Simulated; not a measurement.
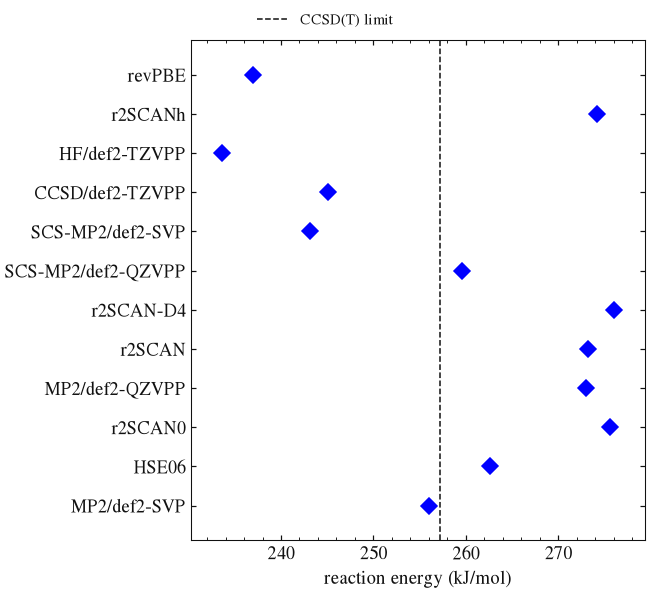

Electronic reaction energy of C₂H₉PSi (CC[SiH2]P) → PH₃ (P) + C₂H₆Si (CC[SiH]) [singlet] (SMILES in brackets) at several levels (functionals in def2-TZVPP unless a basis is named), isolated molecules at PBE0-D4 triple-zeta geometries, minima by their frequencies, no zero-point or thermal terms. The line is frozen-core CCSD(T) at the basis limit (MP2 extrapolated from triple and quadruple zeta, plus CCSD(T) less MP2 in a smaller set). No dispersion term is added to revPBE, r2SCANh, r2SCAN, r2SCAN0 and HSE06. The distance of CCSD/def2-TZVPP, SCS-MP2/def2-SVP, SCS-MP2/def2-QZVPP, MP2/def2-QZVPP and MP2/def2-SVP to the limit includes basis error. The limit lies 7.6 kJ/mol from CCSD(T)/def2-TZVPP, so the line itself is uncertain by a part of that.

### What range do the values span, the line included?

From 233.6 kJ/mol (HF/def2-TZVPP) to 276.0 kJ/mol (r2SCAN-D4).

### Which level comes closest to the line (CCSD(T) limit), and which misses most?

Closest MP2/def2-SVP (256.0 kJ/mol), against 257.2 kJ/mol; farthest HF/def2-TZVPP (233.6 kJ/mol).

Note: one conformer of each flexible molecule.
